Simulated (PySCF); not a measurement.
# Ge$_{3}$H$_{5}$O$_{3}$: geometry relaxation

- system: Ge$_{3}$H$_{5}$O$_{3}$, multiplicity 2, SMILES [O]1[GeH][O][GeH2][O][GeH2]1
- method: PBE0-D3(BJ)/def2-SVP geometry optimisation, gas phase (PySCF 2.14.0)

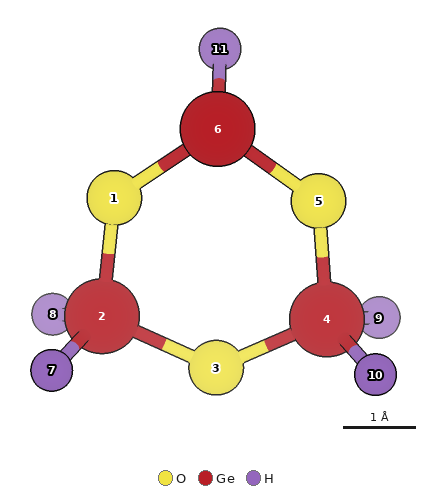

Figure 1. The input geometry (ball-and-stick view, seen on its broad side; atoms are numbered from 1 in the order of the input). Sticks mark near contacts. Bond lengths as drawn: Ge–H 1.51 to 1.67 Å and Ge–O 1.70 to 1.83 Å.

Input file:
```
{"job": {"xc": "PBE0", "basis": "def2-SVP", "d3": "d3bj", "grid": 2, "kind": "geom", "shake": 0.01}, "charge": 0, "multiplicity": 2}
O      1.285111     1.112919     0.459743
Ge     1.577856    -0.127789    -0.692469
O      0.086314    -1.013421    -0.981436
Ge    -1.471935    -0.785637    -0.341928
O     -1.490600     0.539796     0.758491
Ge    -0.268689     1.828833     1.119685
H      1.994885     0.482866    -2.006678
H      2.574192    -1.049044    -0.030450
H     -1.852118    -1.996968     0.497499
H     -2.395396    -0.460370    -1.498084
H     -0.006933     1.440316     2.725927
```

The first line tells a small driver script what to run in PySCF; the rest is the geometry in Å.

Machine: 1 CPU thread, shared host.

Command:
```bash
OMP_NUM_THREADS=1 python <driver script> task.json out
```

Output:
```
step   0  E = -6457.78854556  max force = 0.039256
step   1  E = -6457.80362546  max force = 0.012514
step   2  E = -6457.80480108  max force = 0.002697
step   3  E = -6457.80490916  max force = 0.000927
step   4  E = -6457.80495338  max force = 0.001312
step   5  E = -6457.80502780  max force = 0.001408
step   6  E = -6457.80508783  max force = 0.001228
step   7  E = -6457.80514513  max force = 0.000985
step   8  E = -6457.80517642  max force = 0.000407
step   9  E = -6457.80518488  max force = 0.000419
optimisation converged
```

Trajectory as extended XYZ (Å, eV, eV/Å), 10 frames, from step=0 to step=9:
```
11
Properties=species:S:1:pos:R:3:forces:R:3 step=0 energy=-175725.37695
O     1.2851    1.1129    0.4597   -1.0867   1.7747   1.1585
Ge    1.5779   -0.1278   -0.6925    0.4530  -0.7697  -0.6493
O     0.0863   -1.0134   -0.9814    1.6381  -0.4265  -0.8373
Ge   -1.4719   -0.7856   -0.3419   -1.9083  -0.9395  -0.0534
O    -1.4906    0.5398    0.7585    0.3696   2.0186   0.9697
Ge   -0.2687    1.8288    1.1197    0.6899  -1.8823   0.9661
H     1.9949    0.4829   -2.0067    0.1960   0.1617  -0.4915
H     2.5742   -1.0490   -0.0305    0.3562  -0.3747   0.0689
H    -1.8521   -1.9970    0.4975   -0.1331  -0.2970   0.0602
H    -2.3954   -0.4604   -1.4981   -0.3325   0.0083  -0.3291
H    -0.0069    1.4403    2.7259   -0.2421   0.7265  -0.8628
11
Properties=species:S:1:pos:R:3:forces:R:3 step=1 energy=-175725.78729
O     1.2813    1.1292    0.5098    0.5460  -0.5195  -0.5987
Ge    1.6230   -0.1539   -0.7037   -0.2775   0.3349   0.3276
O     0.1175   -1.0456   -1.0059   -0.2887   0.0521   0.1983
Ge   -1.5285   -0.8262   -0.3415    0.3684   0.4761   0.2047
O    -1.4925    0.5593    0.8061   -0.2548  -0.6435  -0.4655
Ge   -0.2332    1.7536    1.1618   -0.1243   0.1756   0.5028
H     2.0391    0.4973   -2.0312    0.0450   0.0077   0.0323
H     2.6549   -1.0976   -0.0710   -0.0034   0.0002  -0.0344
H    -1.9264   -2.0690    0.4702    0.0339   0.0170  -0.0596
H    -2.4561   -0.4718   -1.5155    0.0098  -0.0397   0.0418
H    -0.0464    1.6964    2.7312   -0.0545   0.1392  -0.1494
11
Properties=species:S:1:pos:R:3:forces:R:3 step=2 energy=-175725.81928
O     1.2991    1.1087    0.5097   -0.0019  -0.0916  -0.0506
Ge    1.6174   -0.1563   -0.7045   -0.0815   0.1295   0.1085
O     0.1084   -1.0350   -1.0073   -0.0978   0.0159   0.0641
Ge   -1.5248   -0.8206   -0.3410    0.1340   0.1387   0.0374
O    -1.4970    0.5387    0.8101    0.0287  -0.0999  -0.0582
Ge   -0.2302    1.7397    1.1770    0.0168  -0.0446  -0.0750
H     2.0454    0.5070   -2.0213    0.0265   0.0004  -0.0055
H     2.6441   -1.1164   -0.0906    0.0133  -0.0249  -0.0218
H    -1.9071   -2.0771    0.4502   -0.0085  -0.0327  -0.0075
H    -2.4594   -0.4694   -1.5065   -0.0273  -0.0083  -0.0043
H    -0.0631    1.7522    2.7346   -0.0023   0.0176   0.0129
11
Properties=species:S:1:pos:R:3:forces:R:3 step=3 energy=-175725.82223
O     1.3027    1.1000    0.5149   -0.0078  -0.0135   0.0438
Ge    1.6147   -0.1552   -0.7022    0.0132   0.0083  -0.0064
O     0.1033   -1.0266   -1.0102   -0.0093   0.0139   0.0008
Ge   -1.5238   -0.8177   -0.3399   -0.0020  -0.0137  -0.0186
O    -1.4926    0.5313    0.8139    0.0303   0.0051   0.0469
Ge   -0.2273    1.7355    1.1733   -0.0143   0.0162  -0.0477
H     2.0538    0.5143   -2.0131    0.0070  -0.0040  -0.0021
H     2.6362   -1.1307   -0.1013    0.0035  -0.0058  -0.0123
H    -1.8984   -2.0849    0.4411   -0.0101  -0.0042  -0.0070
H    -2.4695   -0.4659   -1.4976   -0.0108  -0.0043   0.0018
H    -0.0662    1.7715    2.7315    0.0003   0.0020   0.0008
11
Properties=species:S:1:pos:R:3:forces:R:3 step=4 energy=-175725.82343
O     1.3061    1.0917    0.5219    0.0007   0.0039   0.0608
Ge    1.6147   -0.1558   -0.7020    0.0219  -0.0293  -0.0370
O     0.0992   -1.0189   -1.0156    0.0177   0.0183  -0.0229
Ge   -1.5246   -0.8168   -0.3385   -0.0339  -0.0432  -0.0274
O    -1.4876    0.5254    0.8215    0.0164   0.0175   0.0675
Ge   -0.2251    1.7351    1.1699   -0.0146   0.0227  -0.0416
H     2.0616    0.5199   -2.0074   -0.0050  -0.0038  -0.0019
H     2.6312   -1.1442   -0.1128   -0.0001   0.0052  -0.0001
H    -1.8947   -2.0918    0.4331   -0.0066   0.0079   0.0003
H    -2.4804   -0.4614   -1.4874    0.0020  -0.0004   0.0008
H    -0.0676    1.7883    2.7276    0.0015   0.0010   0.0016
11
Properties=species:S:1:pos:R:3:forces:R:3 step=5 energy=-175725.82545
O     1.3155    1.0687    0.5394    0.0227   0.0193   0.0614
Ge    1.6144   -0.1600   -0.7045    0.0160  -0.0632  -0.0600
O     0.0880   -1.0000   -1.0319    0.0380   0.0201  -0.0531
Ge   -1.5278   -0.8152   -0.3339   -0.0549  -0.0496  -0.0217
O    -1.4739    0.5096    0.8454   -0.0170   0.0061   0.0724
Ge   -0.2177    1.7336    1.1612   -0.0033   0.0223  -0.0229
H     2.0750    0.5315   -1.9973   -0.0227  -0.0023  -0.0034
H     2.6195   -1.1748   -0.1406   -0.0043   0.0182   0.0207
H    -1.8890   -2.1059    0.4164    0.0024   0.0206   0.0155
H    -2.5053   -0.4468   -1.4611    0.0215   0.0067  -0.0051
H    -0.0659    1.8309    2.7172    0.0017   0.0018  -0.0038
11
Properties=species:S:1:pos:R:3:forces:R:3 step=6 energy=-175725.82709
O     1.3270    1.0425    0.5553    0.0373   0.0239   0.0409
Ge    1.6123   -0.1673   -0.7109    0.0033  -0.0632  -0.0526
O     0.0739   -0.9810   -1.0503    0.0358   0.0140  -0.0612
Ge   -1.5324   -0.8131   -0.3263   -0.0476  -0.0301  -0.0058
O    -1.4577    0.4919    0.8756   -0.0411  -0.0126   0.0531
Ge   -0.2069    1.7307    1.1513    0.0085   0.0138  -0.0100
H     2.0802    0.5392   -1.9929   -0.0285  -0.0015  -0.0043
H     2.6068   -1.2038   -0.1680   -0.0063   0.0201   0.0289
H    -1.8857   -2.1165    0.4055    0.0089   0.0224   0.0229
H    -2.5277   -0.4271   -1.4320    0.0284   0.0097  -0.0080
H    -0.0572    1.8761    2.7031    0.0014   0.0034  -0.0038
11
Properties=species:S:1:pos:R:3:forces:R:3 step=7 energy=-175725.82865
O     1.3427    1.0124    0.5677    0.0366   0.0215   0.0039
Ge    1.6072   -0.1794   -0.7225   -0.0106  -0.0352  -0.0193
O     0.0546   -0.9617   -1.0709    0.0167   0.0024  -0.0449
Ge   -1.5389   -0.8094   -0.3132   -0.0171   0.0026   0.0138
O    -1.4373    0.4721    0.9145   -0.0507  -0.0256   0.0115
Ge   -0.1902    1.7261    1.1384    0.0175  -0.0019   0.0062
H     2.0750    0.5405   -1.9968   -0.0200  -0.0014  -0.0036
H     2.5911   -1.2337   -0.1962   -0.0058   0.0113   0.0227
H    -1.8848   -2.1225    0.4035    0.0112   0.0138   0.0204
H    -2.5487   -0.4004   -1.3971    0.0211   0.0078  -0.0060
H    -0.0379    1.9276    2.6829    0.0011   0.0047  -0.0048
11
Properties=species:S:1:pos:R:3:forces:R:3 step=8 energy=-175725.82950
O     1.3500    1.0064    0.5635    0.0128   0.0088  -0.0179
Ge    1.6030   -0.1865   -0.7301   -0.0091  -0.0035   0.0088
O     0.0461   -0.9604   -1.0763   -0.0045  -0.0027  -0.0141
Ge   -1.5421   -0.8071   -0.3053    0.0055   0.0160   0.0175
O    -1.4317    0.4691    0.9282   -0.0209  -0.0166  -0.0091
Ge   -0.1814    1.7250    1.1337    0.0109  -0.0068   0.0047
H     2.0633    0.5315   -2.0078   -0.0041  -0.0023  -0.0017
H     2.5854   -1.2395   -0.1994   -0.0030   0.0000   0.0069
H    -1.8863   -2.1179    0.4153    0.0060   0.0023   0.0086
H    -2.5509   -0.3905   -1.3865    0.0052   0.0018  -0.0011
H    -0.0227    1.9415    2.6751    0.0013   0.0031  -0.0026
11
Properties=species:S:1:pos:R:3:forces:R:3 step=9 energy=-175725.82973
O     1.3539    1.0089    0.5528   -0.0068   0.0026  -0.0216
Ge    1.5992   -0.1915   -0.7359   -0.0015   0.0067   0.0173
O     0.0405   -0.9639   -1.0759   -0.0098   0.0003   0.0038
Ge   -1.5443   -0.8050   -0.2980    0.0095   0.0084   0.0103
O    -1.4296    0.4725    0.9333    0.0058  -0.0017  -0.0105
Ge   -0.1752    1.7269    1.1302    0.0030  -0.0036   0.0022
H     2.0544    0.5190   -2.0193    0.0051  -0.0034  -0.0010
H     2.5810   -1.2410   -0.1973   -0.0009  -0.0056  -0.0039
H    -1.8867   -2.1120    0.4301   -0.0004  -0.0031   0.0008
H    -2.5518   -0.3880   -1.3799   -0.0055  -0.0025   0.0031
H    -0.0088    1.9457    2.6704    0.0015   0.0020  -0.0006
```

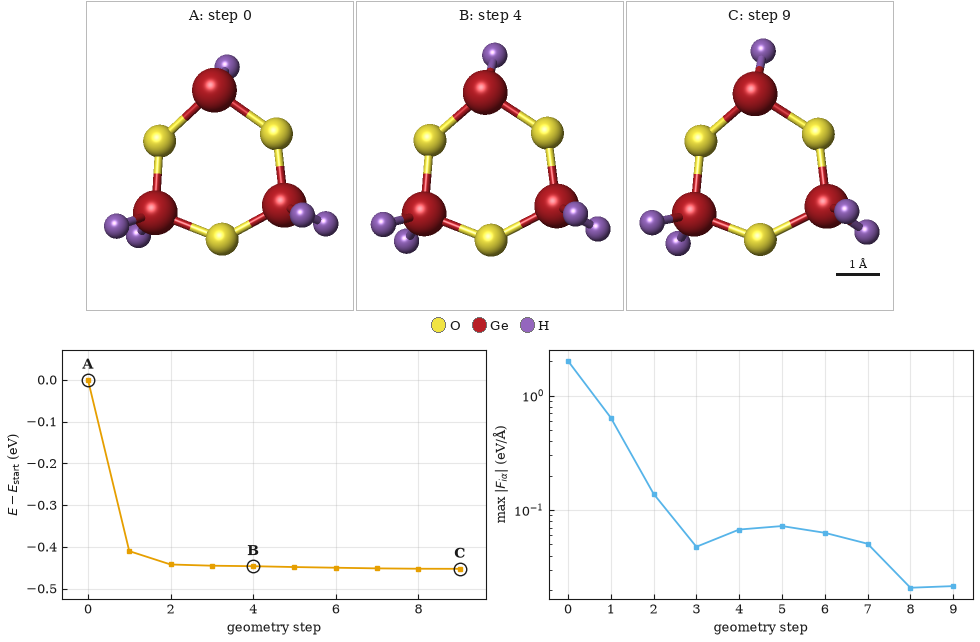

Figure 2. Frames of the relaxation (ball-and-stick view, seen at a tilt) above the curves, on which the letters mark them (steps are counted from 0).

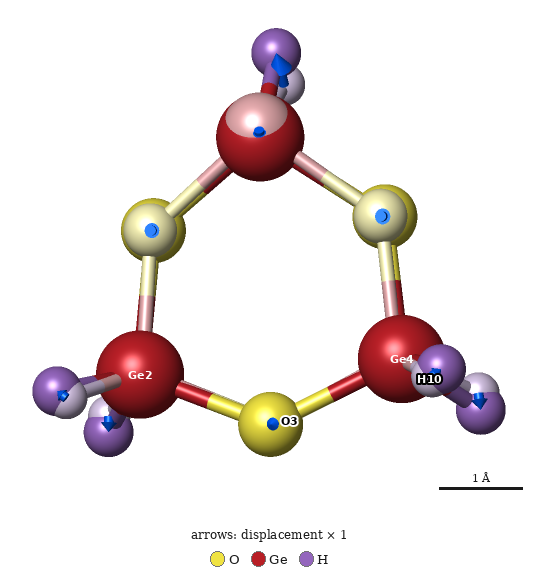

Figure 3. Start (faint) and end (solid) with the displacements as blue arrows, at true length (ball-and-stick view, seen at a tilt). The two geometries are laid on each other by the best rigid fit. The atom that moves furthest after the best rigid fit is H11 (0.49 Å). Largest moves by element: H 0.49 Å, O 0.18 Å, Ge 0.13 Å. Distances before and after: Ge6–H11 1.673 → 1.565 Å, O3–Ge4 1.700 → 1.773 Å, Ge4–O5 1.723 → 1.778 Å, O1–Ge6 1.834 → 1.785 Å. Among the angles that change: O1–Ge6–H11 97.0° → 106.5°, O5–Ge6–H11 97.6° → 106.4°, O1–Ge6–O5 102.8° → 106.5°. The energy falls by 0.453 eV in 9 geometry steps. The largest force component goes from 2 to 0.022 eV/Å. (Atoms are counted from 1 in the order of the input.)

Summary:

| quantity | value |
| --- | --- |
| outcome | converged |
| total energy | −6457.805185 hartree |
| ⟨S²⟩ | 0.753 |
| dipole moment | 0.51 D |
| point group | Cs |
| wall time | 6.7 min |
| peak memory | 0.92 GiB |

Hardware used: one thread of Arm Neoverse V2. The machine was shared with other jobs.
